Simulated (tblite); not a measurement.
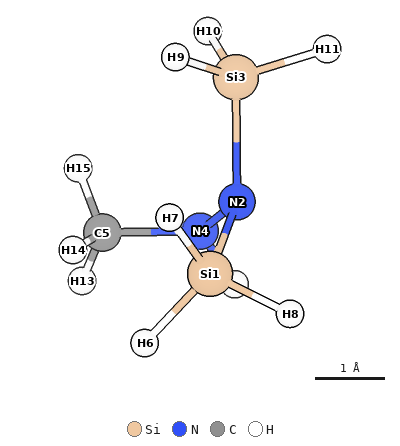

Figure 1. The starting structure (ball-and-stick view, seen at a tilt; atoms are numbered from 1 in the order of the input). Bond lengths as drawn: C–H 1.02 to 1.05 Å, C–N 1.42 Å, H–N 1.03 Å, H–Si 1.38 to 1.44 Å, N–N 1.40 Å and N–Si 1.82 to 1.83 Å.

# CH10N2Si2: geometry relaxation

System: CH10N2Si2.
Method: GFN2-xTB geometry optimisation, gas phase (tblite 0.8.0).

Input:
```
{"job": {"kind": "relax", "xc": "GFN2-xTB", "basis": "xTB"}, "charge": 0, "multiplicity": 1}
Si    -1.375485    -0.844590     0.354628
N     -0.149508     0.367314    -0.261317
Si     1.522560     0.286663     0.461580
N     -0.630094     1.665899    -0.493557
C     -1.107483     2.409942     0.623576
H     -2.603153    -0.165255     0.646824
H     -0.882021    -1.411864     1.548372
H     -1.574599    -1.828901    -0.595954
H      1.419237    -0.291219     1.773804
H      2.108595     1.568478     0.510605
H      2.316850    -0.563121    -0.359757
H     -1.150699     1.812692    -1.374775
H     -1.810173     3.097235     0.337091
H     -1.560548     1.747055     1.302852
H     -0.324839     2.906639     1.094121
```

The first line tells a small driver script what to run in tblite; the rest is the geometry in Å.

Hardware: 1 CPU thread, shared host.

Launched with:
```bash
OMP_NUM_THREADS=1 python <driver script> task.json out
```

What the program printed:
```
step      E/eV     max force
  0    -449.64247    2.657
  1    -450.03103    1.207
  2    -450.12952    0.731
  3    -450.15965    0.636
  4    -450.20558    0.566
  5    -450.22696    0.505
  6    -450.25839    0.578
  7    -450.28012    0.570
  8    -450.30793    0.489
  9    -450.33001    0.372
 10    -450.34473    0.324
 11    -450.35717    0.284
 12    -450.37157    0.371
 13    -450.38607    0.338
 14    -450.40088    0.299
 15    -450.41435    0.244
 16    -450.42711    0.287
 17    -450.43933    0.239
 18    -450.44882    0.188
 19    -450.45508    0.168
 20    -450.45958    0.160
 21    -450.46333    0.169
 22    -450.46685    0.168
 23    -450.47005    0.134
 24    -450.47269    0.147
 25    -450.47473    0.137
 26    -450.47612    0.095
 27    -450.47730    0.086
 28    -450.47844    0.080
 29    -450.47957    0.101
 30    -450.48072    0.103
 31    -450.48196    0.091
 32    -450.48322    0.087
 33    -450.48427    0.077
 34    -450.48500    0.073
 35    -450.48566    0.076
 36    -450.48653    0.080
 37    -450.48777    0.090
 38    -450.48931    0.085
 39    -450.49082    0.096
 40    -450.49199    0.087
 41    -450.49284    0.076
 42    -450.49364    0.064
 43    -450.49452    0.072
 44    -450.49541    0.087
 45    -450.49625    0.077
 46    -450.49690    0.064
 47    -450.49725    0.069
 48    -450.49765    0.052
 49    -450.49797    0.042
 50    -450.49858    0.036
 51    -450.49879    0.032
 52    -450.49903    0.044
 53    -450.49924    0.048
 54    -450.49956    0.043
 55    -450.49988    0.036
 56    -450.50011    0.034
 57    -450.50025    0.035
 58    -450.50038    0.038
 59    -450.50061    0.041
 60    -450.50092    0.045
 61    -450.50121    0.039
 62    -450.50139    0.036
 63    -450.50150    0.029
 64    -450.50161    0.029
 65    -450.50175    0.030
 66    -450.50189    0.038
 67    -450.50202    0.033
 68    -450.50213    0.031
 69    -450.50224    0.026
 70    -450.50236    0.028
 71    -450.50249    0.031
 72    -450.50265    0.029
 73    -450.50279    0.022
 74    -450.50290    0.023
 75    -450.50299    0.024
 76    -450.50310    0.029
 77    -450.50326    0.033
 78    -450.50345    0.030
 79    -450.50357    0.019
 80    -450.50362    0.016
 81    -450.50366    0.015
 82    -450.50371    0.020
 83    -450.50380    0.026
 84    -450.50391    0.032
 85    -450.50403    0.030
 86    -450.50413    0.030
 87    -450.50423    0.025
 88    -450.50436    0.029
 89    -450.50452    0.042
 90    -450.50474    0.057
 91    -450.50505    0.065
 92    -450.50545    0.071
 93    -450.50587    0.056
 94    -450.50624    0.048
 95    -450.50663    0.079
 96    -450.50715    0.103
 97    -450.50784    0.116
 98    -450.50787    0.099
 99    -450.50883    0.053
100    -450.50917    0.041
101    -450.50958    0.047
102    -450.50977    0.050
103    -450.51007    0.040
104    -450.51055    0.044
105    -450.51071    0.034
106    -450.51092    0.034
107    -450.51108    0.034
108    -450.51126    0.035
109    -450.51142    0.034
110    -450.51161    0.049
111    -450.51187    0.049
112    -450.51240    0.047
113    -450.51269    0.041
114    -450.51316    0.039
115    -450.51368    0.045
116    -450.51429    0.067
117    -450.51489    0.100
118    -450.51555    0.111
119    -450.51680    0.074
120    -450.51944    0.119
121    -450.52049    0.097
122    -450.52136    0.066
123    -450.52203    0.058
124    -450.52286    0.102
125    -450.52369    0.095
126    -450.52450    0.064
127    -450.52569    0.055
128    -450.52629    0.063
129    -450.52733    0.054
130    -450.52789    0.046
131    -450.52829    0.046
132    -450.52858    0.041
133    -450.52882    0.045
134    -450.52902    0.036
135    -450.52919    0.025
136    -450.52928    0.031
137    -450.52939    0.032
138    -450.52951    0.031
139    -450.52963    0.032
140    -450.52973    0.037
141    -450.52982    0.037
142    -450.52994    0.036
143    -450.53011    0.038
144    -450.53031    0.044
145    -450.53052    0.047
146    -450.53073    0.048
147    -450.53094    0.044
148    -450.53091    0.076
149    -450.53153    0.035
150    -450.53193    0.033
151    -450.53242    0.131
152    -450.53321    0.046
153    -450.53374    0.047
154    -450.53256    0.191
155    -450.53460    0.037
156    -450.53513    0.046
157    -450.53458    0.183
158    -450.53647    0.047
159    -450.53706    0.055
160    -450.53649    0.158
161    -450.53846    0.048
162    -450.53909    0.053
163    -450.53921    0.162
164    -450.54100    0.040
165    -450.54172    0.041
166    -450.54257    0.106
167    -450.54324    0.030
168    -450.54347    0.033
169    -450.54391    0.041
170    -450.54415    0.040
171    -450.54449    0.032
172    -450.54464    0.025
173    -450.54479    0.026
174    -450.54495    0.029
175    -450.54517    0.035
176    -450.54540    0.038
177    -450.54563    0.034
178    -450.54580    0.033
179    -450.54594    0.037
180    -450.54604    0.031
181    -450.54616    0.020
182    -450.54621    0.021
183    -450.54628    0.019
184    -450.54633    0.020
185    -450.54639    0.017
186    -450.54644    0.015
187    -450.54649    0.016
188    -450.54654    0.021
189    -450.54661    0.022
190    -450.54671    0.027
191    -450.54683    0.037
192    -450.54696    0.039
193    -450.54712    0.034
194    -450.54732    0.035
195    -450.54755    0.039
196    -450.54777    0.034
197    -450.54797    0.028
198    -450.54815    0.027
199    -450.54832    0.031
200    -450.54852    0.040
201    -450.54852    0.040
202    -450.55079    0.054
203    -450.55121    0.024
204    -450.55163    0.019
205    -450.55178    0.051
206    -450.55159    0.053
207    -450.55200    0.031
208    -450.55187    0.056
209    -450.55207    0.010
210    -450.55208    0.008
211    -450.55210    0.005
```

Trajectory as extended XYZ (Å, eV, eV/Å), 7 of the 28 frames kept, from step=0 to step=211:
```
15
Properties=species:S:1:pos:R:3:forces:R:3 step=0 energy=-449.64247
Si   -1.3755   -0.8446    0.3546    1.2560   2.1170  -0.1830
N    -0.1495    0.3673   -0.2613   -0.0230  -1.0530   1.2270
Si    1.5226    0.2867    0.4616   -1.8880  -0.2290  -0.7340
N    -0.6301    1.6659   -0.4936    0.6650   0.5720  -1.6370
C    -1.1075    2.4099    0.6236    0.2840  -1.4100  -0.5040
H    -2.6032   -0.1653    0.6468   -0.5920   0.3270   0.0230
H    -0.8820   -1.4119    1.5484    0.3800  -0.4900   1.0280
H    -1.5746   -1.8289   -0.5960   -0.2300  -1.3020  -1.4870
H     1.4192   -0.2912    1.7738    0.0180  -0.1660   0.5770
H     2.1086    1.5685    0.5106    0.2920   1.0810   0.0150
H     2.3168   -0.5631   -0.3598    0.3630  -0.5700  -0.5610
H    -1.1507    1.8127   -1.3748    0.2860  -0.6520   0.8400
H    -1.8102    3.0972    0.3371   -1.7490   1.7900  -0.8950
H    -1.5605    1.7471    1.3029   -0.7070  -0.8830   1.3410
H    -0.3248    2.9066    1.0941    1.6440   0.8700   0.9520
15
Properties=species:S:1:pos:R:3:forces:R:3 step=32 energy=-450.48322
Si   -1.3534   -0.8916    0.3550    0.0690   0.0140  -0.0270
N    -0.1770    0.3771    0.2104    0.0040   0.0330   0.0400
Si    1.5443    0.2754    0.4650   -0.0320   0.0020  -0.0210
N    -0.5918    1.6177   -0.3840   -0.0240  -0.0450  -0.0160
C    -1.1164    2.5323    0.6139    0.0310  -0.0200  -0.0090
H    -2.6574   -0.2351    0.4583   -0.0560   0.0380   0.0170
H    -1.0546   -1.6838    1.5376    0.0620  -0.0010   0.0620
H    -1.3518   -1.7277   -0.8497    0.0020  -0.0240  -0.0500
H     1.7523   -0.2658    1.8113   -0.0050  -0.0150  -0.0050
H     2.0539    1.6367    0.3391   -0.0320  -0.0190  -0.0050
H     2.1704   -0.6148   -0.5215   -0.0170   0.0130   0.0170
H    -1.3148    1.4069   -1.0675    0.0060   0.0200  -0.0240
H    -1.6332    3.3449    0.1062    0.0050  -0.0100   0.0100
H    -1.7977    2.0433    1.3230   -0.0280   0.0350  -0.0420
H    -0.2741    2.9415    1.1709    0.0160  -0.0210   0.0530
15
Properties=species:S:1:pos:R:3:forces:R:3 step=72 energy=-450.50265
Si   -1.3385   -0.8925    0.3973   -0.0160   0.0010   0.0140
N    -0.1800    0.3852    0.2280   -0.0060  -0.0060  -0.0130
Si    1.5438    0.2788    0.4476   -0.0020  -0.0020   0.0220
N    -0.5849    1.6160   -0.3890   -0.0170   0.0100   0.0220
C    -1.1412    2.5282    0.5911   -0.0120   0.0150   0.0090
H    -2.6455   -0.2499    0.5760    0.0050  -0.0120   0.0110
H    -0.9385   -1.6824    1.5544   -0.0020   0.0070   0.0000
H    -1.3930   -1.7125   -0.8201    0.0000  -0.0060  -0.0190
H     1.7602   -0.3130    1.7707    0.0130  -0.0030  -0.0080
H     2.0344    1.6479    0.3565    0.0030   0.0060   0.0050
H     2.1635   -0.5742   -0.5724    0.0010  -0.0030  -0.0140
H    -1.2816    1.4089   -1.1014    0.0170   0.0010  -0.0050
H    -1.4322    3.4467    0.0826    0.0110  -0.0230  -0.0040
H    -2.0074    2.1191    1.1289    0.0120   0.0050  -0.0120
H    -0.3603    2.7506    1.3180   -0.0080   0.0090  -0.0090
15
Properties=species:S:1:pos:R:3:forces:R:3 step=112 energy=-450.51240
Si   -1.3480   -0.8474    0.5357   -0.0010   0.0290   0.0150
N    -0.1484    0.3919    0.3465   -0.0080   0.0060  -0.0240
Si    1.5847    0.2494    0.4614   -0.0070   0.0100   0.0270
N    -0.4939    1.5911   -0.3635   -0.0260  -0.0130  -0.0010
C    -1.2276    2.5268    0.4667    0.0330  -0.0330   0.0090
H    -2.5954   -0.2131    0.9743   -0.0090  -0.0080  -0.0040
H    -0.8232   -1.7627    1.5366    0.0020  -0.0110  -0.0100
H    -1.6001   -1.5014   -0.7569   -0.0100  -0.0160  -0.0060
H     1.8467   -0.7027    1.5421   -0.0140   0.0200  -0.0200
H     2.0810    1.5896    0.7573   -0.0120   0.0050   0.0010
H     2.1631   -0.2515   -0.7919   -0.0070   0.0230  -0.0020
H    -1.0447    1.3481   -1.1853    0.0110  -0.0130   0.0270
H    -1.4173    3.4264   -0.1182    0.0190  -0.0240   0.0010
H    -2.1807    2.1344    0.8444    0.0260   0.0110  -0.0150
H    -0.5975    2.7781    1.3188    0.0040   0.0150   0.0020
15
Properties=species:S:1:pos:R:3:forces:R:3 step=144 energy=-450.53031
Si   -1.3993   -0.8605    0.6124   -0.0390   0.0030  -0.0040
N    -0.1635    0.3021    0.2621    0.0010  -0.0080   0.0000
Si    1.5542    0.3192    0.5368    0.0200   0.0090   0.0140
N    -0.5082    1.4740   -0.4849    0.0230   0.0230  -0.0120
C    -1.1268    2.4963    0.3353    0.0010  -0.0040  -0.0080
H    -2.5342   -0.2074    1.2835    0.0350  -0.0270  -0.0010
H    -0.7771   -1.8694    1.4547   -0.0100   0.0080  -0.0070
H    -1.8858   -1.3972   -0.6686   -0.0110  -0.0030   0.0090
H     1.8607   -0.9055    1.2722    0.0070   0.0000  -0.0070
H     1.8933    1.5006    1.3394    0.0020  -0.0090  -0.0180
H     2.2221    0.3834   -0.7640   -0.0110   0.0020   0.0230
H    -1.1344    1.2067   -1.2421   -0.0020  -0.0050   0.0090
H    -1.3190    3.3644   -0.2935   -0.0070   0.0020  -0.0030
H    -2.0637    2.1771    0.8087    0.0050   0.0120   0.0010
H    -0.4197    2.7732    1.1161   -0.0140  -0.0020   0.0020
15
Properties=species:S:1:pos:R:3:forces:R:3 step=176 energy=-450.54540
Si   -1.3885   -0.7739    0.7617   -0.0020  -0.0330  -0.0100
N    -0.1300    0.2538    0.1492   -0.0050   0.0000  -0.0030
Si    1.5384    0.3251    0.6462   -0.0050   0.0290   0.0240
N    -0.4766    1.3919   -0.6437   -0.0040   0.0130   0.0020
C    -1.1295    2.4429    0.1117   -0.0030  -0.0080   0.0030
H    -2.1260   -0.1870    1.8891   -0.0030   0.0090   0.0100
H    -0.7277   -2.0024    1.1744    0.0020  -0.0030  -0.0090
H    -2.3185   -0.9642   -0.3591    0.0080   0.0210   0.0030
H     1.9580   -1.0559    0.8763   -0.0030   0.0090   0.0110
H     1.7050    1.0915    1.8943   -0.0050  -0.0190  -0.0330
H     2.2320    0.9822   -0.4538    0.0090  -0.0070  -0.0020
H    -1.0940    1.0741   -1.3903    0.0090   0.0080   0.0260
H    -1.2934    3.2877   -0.5562   -0.0030  -0.0100  -0.0070
H    -2.0881    2.1394    0.5527   -0.0100   0.0020   0.0000
H    -0.4623    2.7517    0.9156    0.0150  -0.0120  -0.0160
15
Properties=species:S:1:pos:R:3:forces:R:3 step=211 energy=-450.55210
Si   -1.3752   -0.8115    0.6836    0.0010   0.0040  -0.0010
N    -0.1204    0.2645    0.1522   -0.0010   0.0010   0.0000
Si    1.5500    0.3537    0.6336   -0.0010   0.0020  -0.0010
N    -0.4563    1.4412   -0.5879   -0.0010  -0.0010   0.0020
C    -1.1654    2.4297    0.1992    0.0000   0.0000   0.0000
H    -2.0306   -0.3730    1.9242   -0.0010   0.0010   0.0010
H    -0.7413   -2.1085    0.8666    0.0020  -0.0030   0.0010
H    -2.3639   -0.8050   -0.4020   -0.0010   0.0000  -0.0020
H     1.8903   -0.9668    1.1572    0.0000  -0.0020   0.0010
H     1.7462    1.3631    1.6840    0.0000   0.0000  -0.0010
H     2.2947    0.7222   -0.5660   -0.0010   0.0000   0.0000
H    -1.0337    1.1580   -1.3784    0.0010   0.0010   0.0020
H    -1.3365    3.3029   -0.4291    0.0000  -0.0030   0.0030
H    -2.1268    2.0719    0.5923    0.0030   0.0020  -0.0010
H    -0.5322    2.7146    1.0385   -0.0030  -0.0020  -0.0040
```

Key numbers:

```csv
quantity,value
outcome,converged
total energy,−450.5521 eV
wall time,2.3 s
peak memory,0.18 GiB
```

Hardware used: one thread of Arm Neoverse V2. The machine was shared with other jobs.
